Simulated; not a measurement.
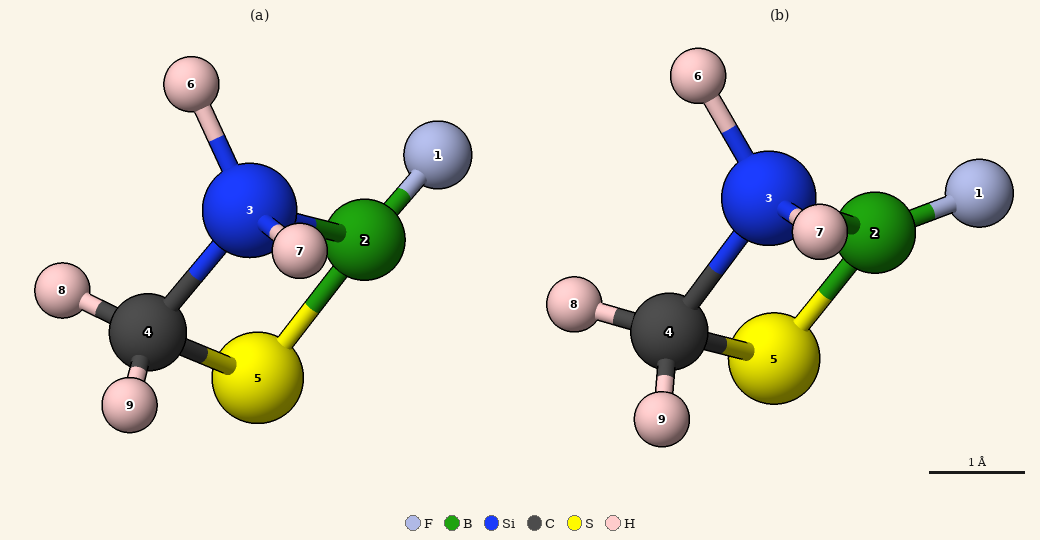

The structure of CH$_{4}$BFSSi (coarse preliminary run) before (left) and after (right) a relaxation, at one scale.

Style: ball-and-stick. Shown from a free direction.

The start comes from a force field.

Theory: RKS PBE-D4/def2-SVP. (force threshold 0.03 eV/Å; at most 200 steps)

Q: Summarise the run.

A: Over 6 geometry steps the energy falls by 0.921 eV. The largest force component goes from 3 to 0.0079 eV/Å. F1 moves most after the best rigid fit: 0.47 Å. By element the largest moves are F 0.47 Å, H 0.27 Å, S 0.26 Å, B 0.17 Å, Si 0.15 Å, C 0.06 Å. Some distances before and after: Si3–C4 1.808 → 1.933 Å, B2–S5 1.941 → 1.819 Å, B2–Si3 1.922 → 2.021 Å, C4–H9 1.026 → 1.108 Å. Among the angles between lasting bonds that change: F1–B2–Si3 129.5° → 140.8°, B2–Si3–C4 89.6° → 81.1°, F1–B2–S5 132.3° → 124.9°. The run took 8 s on 4 threads of Arm Neoverse V2 (shared host).
